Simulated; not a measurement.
## SiTe2 monolayer (1T): phonon inputs changed

Aim: a phonon run on SiTe2 monolayer (1T) at the usual settings, then tests of other inputs against it.

Main program and level: unnamed code; DFT LDA, scalar-relativistic, plane waves, PAW; PAW set soft_1.

**1. Starting point**

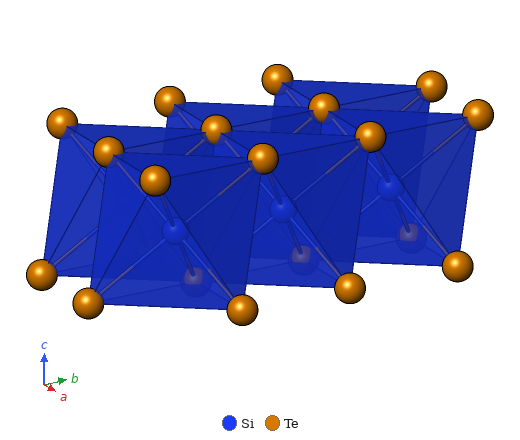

Start, viewed slightly off an axis; silicon blue, tellurium orange. 1×2×1 cells are drawn. Some periodic images of atoms are drawn too.

The cell holds 3 atoms: 1 Si and 2 Te. Cell: a = 3.714 Å, b = 3.714 Å, c = 30.424 Å, α = 90.0°, β = 90.0°, γ = 120.0°. Vacuum lies along c.

**2. Linear response at the zone centre**

The cell comes from relaxations at this level that are not shown. The zone centre comes first: it holds the modes that light can see, as far as symmetry allows. No field response is asked, since the mesh shows no gap.

The input, input.yaml:

```yaml
crystal:
  lattice:
    - [3.7141666697, 0.0, 0.0]
    - [-1.8570833348, 3.2165626898, 0.0]
    - [0.0, 0.0, 30.424]
  atoms:
    - { symbol: Si, position: [0.0, 0.0, 0.328687878] }
    - { symbol: Te, position: [0.3333333333, 0.6666666667, 0.3816225242] }
    - { symbol: Te, position: [0.6666666667, 0.3333333333, 0.2757532318] }
  periodic: [true, true, false]
kpoints:
  mp_grid: { grid: [18, 18, 1] }
hamiltonian:
  xc: lda
  pseudopotentials: { kind: paw, paw: { folder: soft_1 }, xc_functional: pbe }
scf:
  occupations: { method: methfessel_paxton, width: 0.2 }
output:
  eigenvalues: true
phonons:
  method: dfpt
```

The run is started by

```console
$ dft run input.yaml --threads 8 --pin off --max-ram 16384MiB --backend cpu --events-out ev --progress --plain --runs-dir out
```

Numbers of over 12 decimals in the logs are rounded to 6 here.

Log:

```text
Warning: crystal.symmetry: narrowed to the stabiliser of the run's FFT grids — unitary ops 12 → 6. A phonons.method: dfpt run fills in the rows of the dynamical matrix that it does not solve by its symmetry operations, which is exact only for operations that map its FFT grids onto themselves: filled in by any other, the frequencies could depend on the order in which like atoms are typed, or, by more than the grids' own error, on where the crystal sits among the grids' points. Excluded: 6 operations. The run can therefore solve more perturbations, solve them on more k-points, or both, and cost more. [rest of the remark cut]
Engine: dft, aarch64-unknown-linux-gnu
Pseudopotentials: kind: paw
Pseudopotential: Si, paw, valence charge 4, recommended cutoff 420 eV (normal), soft_1/Si.paw
Pseudopotential: Te, paw, valence charge 16, recommended cutoff 420 eV (normal), soft_1/Te.paw
Functional definition: SPW92
  exchange = slater_x
  correlation = pw_c
Crystal: 3 atoms, lattice volume = 363.471 Å³
Basis set: ecut = 420 eV, 7121 PW (Γ), exchange–correlation on 50×50×432 points (8 copies of the dense FFT grid, shifted against one another)
Bands: 22, of which v1, the nominal top of the filled ones, is band 18 counted from 1 (17 counted from 0)
Symmetry: 12 space group operations
k-points: 91 of 324 (irreducible under 2 space group operations, time reversal used)
Non-local potential: Si, projectors of the file, l = 0: 2, l = 1: 2, l = 2: 1
Non-local potential: Te, projectors of the file, l = 0: 2, l = 1: 2, l = 2: 2, l = 3: 1
PAW form: soft (Blöchl's): semilocal exchange-correlation on the pseudo side does not see the compensation charge
PAW frozen core: Si, regenerated for the run's functional, and the local potential with it (the file was generated under x = pbe(κ = 0.804, μ = 0.219515), c = pbe(β = 0.066725))
PAW frozen core: Te, regenerated for the run's functional, and the local potential with it (the file was generated under x = pbe(κ = 0.804, μ = 0.219515), c = pbe(β = 0.066725))
PAW one-centre angular grid: Si, 110 points (default); XC on 64 Gauss nodes
PAW one-centre angular grid: Te, 590 points (default); XC on 64 Gauss nodes
Initial density: superposition of atomic densities (neutral atoms: chi_scale 0, normalization atom)
Initial wavefunctions: pseudopotential atomic-orbital guess
Functional: x = slater, c = lda
iter 1 solved again at ethr=1.69e-3 eV; its pass at ethr=3.10e-3 eV (dr2=6.10e-1 eV) is discarded
SCF iter   1: F=—  HF=-14263.107104 eV  |F-HF|=—  |Δ(HF+E_count)|=         —  Δρ=9.76e-3  dr2=6.28e-1  ethr=1.69e-3  ⟨swp⟩=1.6  Hψ=20443  notcnv=0
preconditioner: auto → LDOS  [metal: Δε(μ)=0.073 eV  Ē_g=8.673 eV  σ=0.200 eV  W_gap=0.30  n_scr=16 (ndim 8)  ℏωp=7.8 eV  f_vac=0.746  D(μ)=1.36/eV (n_scr^D=6)  β→1.0]
SCF iter   2: F=—  HF=-14263.038773 eV  |F-HF|=—  |Δ(HF+E_count)|=   6.83e-2  S|Δr|=    0.00e0  Δρ=4.61e-3  dr2=3.44e-1  ethr=1.69e-3  ⟨swp⟩=5.2  Hψ=6099  notcnv=0
SCF iter   3: F=—  HF=-14262.975480 eV  |F-HF|=—  |Δ(HF+E_count)|=   6.33e-2  S|Δr|=    0.00e0  Δρ=1.90e-3  dr2=3.17e-2  ethr=9.56e-4  ⟨swp⟩=4.2  Hψ=5881  notcnv=0
SCF iter   4: F=—  HF=-14262.968265 eV  |F-HF|=—  |Δ(HF+E_count)|=   7.22e-3  S|Δr|=    0.00e0  Δρ=2.44e-4  dr2=6.65e-4  ethr=8.81e-5  ⟨swp⟩=3.8  Hψ=4469  notcnv=0
SCF iter   5: F=—  HF=-14262.968139 eV  |F-HF|=—  |Δ(HF+E_count)|=   1.27e-4  S|Δr|=    0.00e0  Δρ=7.22e-5  dr2=2.94e-5  ethr=1.85e-6  ⟨swp⟩=3.6  Hψ=3936  notcnv=0
SCF iter   6: F=—  HF=-14262.968135 eV  |F-HF|=—  |Δ(HF+E_count)|=   3.43e-6  S|Δr|=    0.00e0  Δρ=1.11e-5  dr2=2.74e-7  ethr=8.16e-8  ⟨swp⟩=3.5  Hψ=4880  notcnv=0
SCF iter   7: F=—  HF=-14262.968180 eV  |F-HF|=—  |Δ(HF+E_count)|=   4.48e-5  S|Δr|=    0.00e0  Δρ=1.44e-6  dr2=7.17e-9  ethr=7.60e-10  ⟨swp⟩=3.8  Hψ=4762  notcnv=0
SCF iter   8: F=—  HF=-14262.968180 eV  |F-HF|=—  |Δ(HF+E_count)|=   3.46e-8  S|Δr|=    0.00e0  Δρ=2.77e-7  dr2=1.92e-10  ethr=1.99e-11  ⟨swp⟩=3.4  Hψ=4536  notcnv=0
SCF iter   9: F=-14262.968180 eV  HF=-14262.968180 eV  |F-HF|=3.33e-10  |Δ(HF+E_count)|=   3.16e-9  S|Δr|=    0.00e0  Δρ=5.33e-8  dr2=9.77e-12  ethr=1.00e-12  ⟨swp⟩=18.1  Hψ=18408  notcnv=0
SCF 1 converged in 9 iterations: F = -14262.968180 eV  dr2 = 9.77e-12
  greatest PAW one-centre occupation: 0.999 electrons in one spin orbital (limit 2), on the Te atom at site 2 (counted from 0), in its partial waves of l = 2
DFPT response loops at Γ: preconditioner auto → none (partly filled bands, converged f_vac=0.750); β = 0.50; Broyden in place of MSR1
SCF converged after 9 iterations
Stability not checked: this state was not tested for a lower state beside it, because cold or Methfessel-Paxton smearing, or corrected tetrahedra, fill the levels in a way that the test cannot read (fill_not_monotonic; see scf.lower_state_search)
Free energy (F): -14262.968180 eV
Harris-Foulkes:  -14262.968180 eV  (|F-HF|=3.33e-10)
Internal energy: -14262.968169 eV  (E = F + TS)
E sigma→0 (E₀):  -14262.968177 eV
Entropy (-TS):   -0.000011 eV (-0.004 meV/atom)
Fermi energy:    -4.994594 eV
--- Per-component energies (eV) ---
  E_band       = -997.621701
  E_kinetic    = 389.928507
  E_local      = -59781.578796  (includes V_loc(G=0)·N_el)
  E_nonlocal   = 165.746396
  E_hartree    = 29640.773496
  E_xc         = -300.807425
  E_vxc        = -254.263525  (∫ρ·V_xc dr)
  E_paw        = -9522.374396  (= ΣΔE_a)
  E_vpaw       = -799.001074  (= ΣTr[D̂ρ^β])
  E_aug_tail   = 0.000183  (compensation charges beyond the density's cutoff)
  E_ewald      = 25143.902253
  E_core_change = 1.441615  (= ΣΔE_core)
  E_smearing   = -0.000011  (= −TS)
  E_closure    = 0.000000  (closes the sum)
  Σ components = -14262.968180   (vs F -14262.968180, Δ=0.00e0)
--- Band table (eV; the first three rows and the last of 91) ---
  k-point 0: bands = [... 14 lower, -5.5065, -5.5065, -4.9140, -4.9140, -3.4887, -1.7652, -1.6097, -1.6097]
  k-point 1: bands = [... 14 lower, -6.0359, -5.7168, -5.1365, -4.8012, -3.1656, -1.7944 (-1.7944°), -1.5617, -1.4456]
  k-point 2: bands = [... 14 lower, -6.9419, -6.1043, -5.7534, -4.7037, -2.8505, -1.9901, -1.4013, -0.8885]
  k-point 90: bands = [... 14 lower, -9.1422, -8.3903, -7.1774, -5.9879, -3.9456, -1.9603, -0.4249, 0.1088]
  ° read free of the cell's end (the report's vacuum.weakly_bound_levels)
--- Phonons (Γ-DFPT): 6 representative perturbations + reference, on 91 of 324 k-points (Σ response iterations 22) ---
  ASR residual: 1.295e-4 → 0.000e0 eV/Å²; symmetrization residual: 1.104e-5 eV/Å²
  The last average, over the group as it would stand without the narrowing to the FFT grids, took up to 6.491e-7 eV/Å² of the zone centre's force constants
  ASR residual per site (eV/Å²): 9.24e-6 1.29e-4 1.30e-4
  Γ frequencies (cm⁻¹): 0.00 0.00 0.00 84.23 84.23 148.72 205.39 205.39 302.58
  non-analytic LO–TO correction: not included (Born effective charges unavailable; polar crystals: no LO–TO splitting at Γ)
```

Run time: 74 s. Hardware: 8 threads of Arm Neoverse V1, shared host; peak memory 2.4 GiB.

Numbers from this step:

```yaml
gap_on_the_k_mesh: 0 eV
sum_rule_residual_before_enforcement: 1.30e-4 eV/Å²
point_group: -3m
area_per_atom: 3.982 Å²
highest_optical_mode_at_the_zone_centre_no_lo_to_term: 302.6 cm⁻¹
lowest_optical_zone_centre_mode: 84.23 cm⁻¹
```

Patterns of degenerate modes are one choice out of their space. Modes at Γ, with each element's share of the kinetic energy:

| mode | frequency (cm⁻¹) | symmetry | Si % | Te % |
| --- | --- | --- | --- | --- |
| 1 | 0.0 | acoustic | 10 | 90 |
| 2 | 0.0 | acoustic | 10 | 90 |
| 3 | 0.0 | acoustic | 10 | 90 |
| 4 | 84.2 | Eg | 0 | 100 |
| 5 | 84.2 | Eg | 0 | 100 |
| 6 | 148.7 | A1g | 0 | 100 |
| 7 | 205.4 | Eu | 90 | 10 |
| 8 | 205.4 | Eu | 90 | 10 |
| 9 | 302.6 | A2u | 90 | 10 |

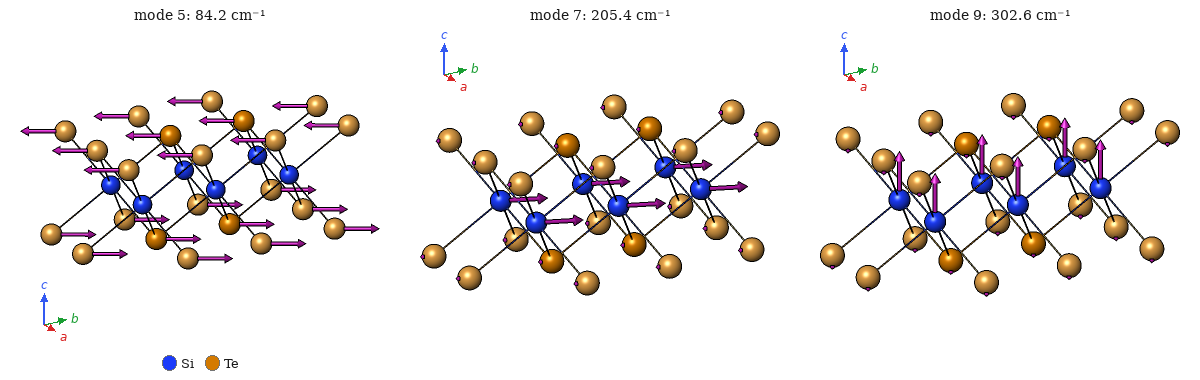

Displacement patterns of modes 5, 7 and 9 at Γ; arrows are exaggerated. 1×2×1 cells are drawn. Some periodic images of atoms are drawn too.

Before it was imposed, the acoustic sum rule was missed by 1.3e-4 eV/Å². Small misses are needed for a sound result but don't prove that mesh and cutoff are converged. The lowest optical mode is real, 84.2 cm⁻¹.

**3. Phonons on a q mesh**

Stability and thermal properties need the whole zone. Linear response on a 6×6×1 q mesh gives force constants as far as a supercell of that size would.

Edit input.yaml of step 2 so:

```diff
@@ -21 +21,10 @@
   method: dfpt
+  qmesh: [6, 6, 1]
+  temperatures: { t_max: 1000, t_step: 50 }
+  qpath:
+    path:
+      - [0.0, 0.0, 0.0]
+      - [0.5, 0.0, 0.0]
+      - [0.33333333, 0.33333333, 0.0]
+      - [0.0, 0.0, 0.0]
+    npoints: 10
```

Log:

```text
[...]
Crystal: 3 atoms, lattice volume = 363.471 Å³
Basis set: ecut = 420 eV, 7121 PW (Γ), exchange–correlation on 50×50×432 points (8 copies of the dense FFT grid, shifted against one another)
Bands: 22, of which v1, the nominal top of the filled ones, is band 18 counted from 1 (17 counted from 0)
Symmetry: 12 space group operations
k-points: 37 of 324 (irreducible under 6 space group operations, time reversal used)
[...]
SCF iter  10: F=-14262.968180 eV  HF=-14262.968180 eV  |F-HF|=5.09e-11  |Δ(HF+E_count)|=  1.98e-10  S|Δr|=    0.00e0  Δρ=1.17e-8  dr2=4.20e-13  ethr=1.00e-12  ⟨swp⟩=8.8  Hψ=4535  notcnv=0
SCF 1 converged in 10 iterations: F = -14262.968180 eV  dr2 = 4.20e-13
[...]
phonons: the bands overlap, so this run is a metal and interpolates without the dipole-dipole term. If the crystal is really an insulator or semiconductor, its LO-TO splitting is missing
NSCF: frozen V_eff on 37 k-points
WARN: eigensolver did not converge in 11 slots of this pass, the one above among them; of largest residual over every band (k=4): 1 band(s) unlocked (lowest unlocked band 21, counted from 0; max residual 3.00e-4 eV among the unlocked bands, 3.00e-4 eV over every band); of lowest unlocked band (k=2): band 21
[...]
DFPT response loops at q = (0, 0, 0) (fractional): preconditioner auto → none (partly filled bands, converged f_vac=0.750); β = 0.50; Broyden in place of MSR1
[...]
SCF converged after 10 iterations
[...]
Free energy (F): -14262.968180 eV
[...]
Internal energy: -14262.968169 eV  (E = F + TS)
E sigma→0 (E₀):  -14262.968177 eV
Entropy (-TS):   -0.000011 eV (-0.004 meV/atom)
Fermi energy:    -4.994592 eV
[...]
--- Band table (eV; the first three rows and the last of 37) ---
  k-point 0: bands = [... 14 lower, -5.5065, -5.5065, -4.9140, -4.9140, -3.4887, -1.7652, -1.6097, -1.6097]
  k-point 1: bands = [... 14 lower, -6.0359, -5.7168, -5.1365, -4.8012, -3.1656, -1.7944 (-1.7944°), -1.5617, -1.4456]
  k-point 2: bands = [... 14 lower, -6.9419, -6.1043, -5.7534, -4.7037, -2.8505, -1.9901, -1.4013, -0.8885]
  k-point 36: bands = [... 14 lower, -9.6887, -9.5333, -6.5323, -6.5323, -4.4315, -0.9570, -0.9570, -0.4121]
  ° read free of the cell's end (the report's vacuum.weakly_bound_levels)
--- Phonons (Γ-DFPT): 6 representative perturbations + reference (Σ response iterations 22) ---
  ASR residual: 3.090e-5 → 0.000e0 eV/Å²; symmetrization residual: 8.708e-6 eV/Å²
[...]
ASR residual per site (eV/Å²): 3.09e-5 2.29e-5 2.26e-5
  Γ frequencies (cm⁻¹): 0.00 0.00 0.00 84.23 84.23 148.72 205.39 205.39 302.58
--- Phonons (arbitrary-q DFPT): 7 irreducible q on the 6×6×1 mesh ---
  q = [0.0000, 0.0000, 0.0000] (star 1, of the zone-centre solve; hermiticity 2.04e-6, symmetrization 4.05e-11, taken by the last average 1.06e-7): -0.00 -0.00 0.00 84.23 84.23 148.72 205.39 205.39 302.58
  q = [0.0000, 0.1667, 0.0000] (star 6, 9 solved perturbations on 171 of 324 k-point pairs; hermiticity 2.51e-6, symmetrization 1.69e-10, taken by the last average 1.77e-7): 11.66 30.95 61.75 86.90 103.00 139.96 219.77 244.03 275.38
[...]
q = [0.1667, 0.1667, 0.0000] (star 6, 6 solved perturbations in 1485 linear systems a pass and spin channel, the states on 324 of 324 k-point pairs; hermiticity 5.39e-7, symmetrization 1.30e-10, taken by the last average 2.25e-7): 31.89 64.59 85.39 101.57 110.20 130.79 230.77 264.76 281.40
[...]
sum rule: each row above includes the acoustic sum rule's correction from the zone centre's row sums; it moved no ω² by more than (0.55 cm⁻¹)²
  mesh force constants: q→R imaginary residual 2.48e-18; ASR residual 3.090e-5 → 0.000e0 eV/Å²; symmetrization residual 2.665e-15 eV/Å²
  interpolated dispersion: 31 rows × 9 modes
  density of states and harmonic sums: on the 24×24×1 q-mesh, interpolated from the force constants of a 6×6×1 supercell (no non-analytic term)
  largest difference from the sums on the solved wave vectors: F 3.01e-2 eV, S 3.68e-5 and C_V 6.73e-6 eV/K
  zero-point energy: 0.080645 eV/cell   skipped modes (ω ≤ 0): 3   left out of the sums: 5.79e-4 of the cell's modes: C_V's classical limit lies that fraction below 3 k_B per atom; for a crystal, a wire or a layer, F and S can be off by more, and a phonons.interpolated_qmesh denser along its periods is the remedy for the sampling
```

The job ended after 18 min (8 threads; peak memory 5.3 GiB; 2.3 h of CPU time).

This step gave:

```yaml
sum_rule_residual_before_enforcement: 3.09e-5 eV/Å²
lowest_frequency_on_the_path: 0 cm⁻¹
highest_frequency_on_the_path_or_at_a_solved_wavevector: 316.2 cm⁻¹
mean_frequency: 144.7 cm⁻¹
lowest_mode_on_the_q_mesh_acoustic_modes_at_gamma_apart: 11.66 cm⁻¹
zero_point_energy_per_atom: 26.88 meV
heat_capacity_at_300_k: 23.66 J/(mol atoms K)
vibrational_entropy_at_300_k: 40.21 J/(mol atoms K)
edges_of_the_widest_gap_between_branches_on_path_and_mesh: 148.7, 205.4 cm⁻¹
```

Frequencies (cm⁻¹) solved at each irreducible wavevector; negative means imaginary. Frequencies by wavevector, by row:

| q in reciprocal lattice units | star | mode 1 | mode 2 | mode 3 | mode 4 | mode 5 | mode 6 | mode 7 | mode 8 | mode 9 |
| --- | --- | --- | --- | --- | --- | --- | --- | --- | --- | --- |
| 0 0 0 | 1 | 0 | 0 | 0 | 84.2 | 84.2 | 148.7 | 205.4 | 205.4 | 302.6 |
| 0 0.1667 0 | 6 | 11.7 | 30.9 | 61.8 | 86.9 | 103 | 140 | 219.8 | 244 | 275.4 |
| 0 0.3333 0 | 6 | 43.8 | 47.2 | 78.5 | 89.7 | 114.8 | 128 | 231.7 | 251.8 | 296.9 |
| 0 -0.5 0 | 3 | 52.4 | 67.4 | 85.7 | 101.6 | 115.7 | 122.6 | 239.5 | 248.7 | 316.2 |
| 0.1667 0.1667 0 | 6 | 31.9 | 64.6 | 85.4 | 101.6 | 110.2 | 130.8 | 230.8 | 264.8 | 281.4 |
| 0.1667 0.3333 0 | 12 | 56.5 | 82.1 | 97 | 105.5 | 113.3 | 119 | 240.3 | 252.2 | 302.9 |
| 0.3333 0.3333 0 | 2 | 53.8 | 101.9 | 104.8 | 104.8 | 109.2 | 109.2 | 226.3 | 282.6 | 282.6 |

Symmetry leaves 7 wavevectors to solve. The lowest mode among them, the acoustic zeros apart, lies at q = (0, 0.167, 0) and is real, 11.7 cm⁻¹.

**4. Test: a larger cell**

The change under test: a larger cell. A larger cell should soften most modes. Against the base run the input also has a 2×2×1 q mesh and a cap on SCF iterations.

input.yaml, the sections that differ from step 3:

```yaml
crystal:
  lattice:
    - [3.9370166698, 0.0, 0.0]
    - [-1.9685083349, 3.4095564512, 0.0]
    - [0.0, 0.0, 32.24944]
  atoms:
    - { symbol: Si, position: [0.0, 0.0, 0.328687878] }
    - { symbol: Te, position: [0.3333333333, 0.6666666667, 0.3816225242] }
    - { symbol: Te, position: [0.6666666667, 0.3333333333, 0.2757532318] }
  periodic: [true, true, false]
scf:
  occupations: { method: methfessel_paxton, width: 0.2 }
  max_iter: 70
phonons:
  method: dfpt
  qmesh: [2, 2, 1]
  temperatures: { t_max: 1000, t_step: 50 }
  qpath:
    path:
      - [0.0, 0.0, 0.0]
      - [0.5, 0.0, 0.0]
      - [0.33333333, 0.33333333, 0.0]
      - [0.0, 0.0, 0.0]
    npoints: 10
# kpoints, hamiltonian, output: as in step 3
```

Log:

```text
[...]
Crystal: 3 atoms, lattice volume = 432.900 Å³
Basis set: ecut = 420 eV, 8555 PW (Γ), exchange–correlation on 54×54×432 points (8 copies of the dense FFT grid, shifted against one another)
Bands: 22, of which v1, the nominal top of the filled ones, is band 18 counted from 1 (17 counted from 0)
Symmetry: 12 space group operations
k-points: 37 of 324 (irreducible under 6 space group operations, time reversal used)
[...]
SCF iter  10: F=-14262.555721 eV  HF=-14262.555721 eV  |F-HF|=1.09e-11  |Δ(HF+E_count)|=   1.18e-9  S|Δr|=    0.00e0  Δρ=5.68e-9  dr2=9.91e-14  ethr=1.00e-12  ⟨swp⟩=13.5  Hψ=5782  notcnv=0
SCF 1 converged in 10 iterations: F = -14262.555721 eV  dr2 = 9.91e-14
[...]
SCF converged after 10 iterations
[...]
Free energy (F): -14262.555721 eV
[...]
Internal energy: -14262.554684 eV  (E = F + TS)
E sigma→0 (E₀):  -14262.555462 eV
Entropy (-TS):   -0.001037 eV (-0.346 meV/atom)
Fermi energy:    -5.278449 eV
[...]
--- Band table (eV; the first three rows and the last of 37) ---
  k-point 0: bands = [... 14 lower, -5.6746, -5.6746, -5.1737, -5.1737, -4.4797, -2.5656, -2.2527, -2.2527]
  k-point 1: bands = [... 14 lower, -6.1286, -5.8250, -5.3912, -5.1069, -4.1589, -2.4265, -2.2375, -2.2026]
  k-point 2: bands = [... 14 lower, -6.8444, -6.1214, -5.9193, -5.0503, -3.7921, -2.5687, -2.0569, -1.7099]
  k-point 36: bands = [... 14 lower, -9.0858, -8.9243, -6.4616, -6.4616, -4.8488, -1.4999, -1.4999, -0.9887]
[...]
ASR residual: 2.432e-5 → 0.000e0 eV/Å²; symmetrization residual: 8.407e-6 eV/Å²
[...]
ASR residual per site (eV/Å²): 2.43e-5 1.69e-5 1.72e-5
  Γ frequencies (cm⁻¹): 0.00 0.00 0.00 59.03 59.03 91.97 91.97 115.25 205.01
--- Phonons (arbitrary-q DFPT): 2 irreducible q on the 2×2×1 mesh ---
[...]
interpolated dispersion: 31 rows × 9 modes
[...]
```

Run time: 2.9 min. Hardware: 8 threads; peak memory 2.6 GiB; 23 min of CPU time.

The run finished. A setting was moved off its sound value on purpose, so it serves as a test and not as the result.

The fault put into the input: a cell 6 % too long on each side.

[end of part 1 of 2]

[Logs are printed without paths, hosts, clocks, repeated set-up lines and the standing remarks that a program may print on its own settings, such as how far it seeks lower states.]

[Hosts, paths, dates, database ids (printed as entryN), source tags and the programs' standing remarks are cut or masked in the printed files.]
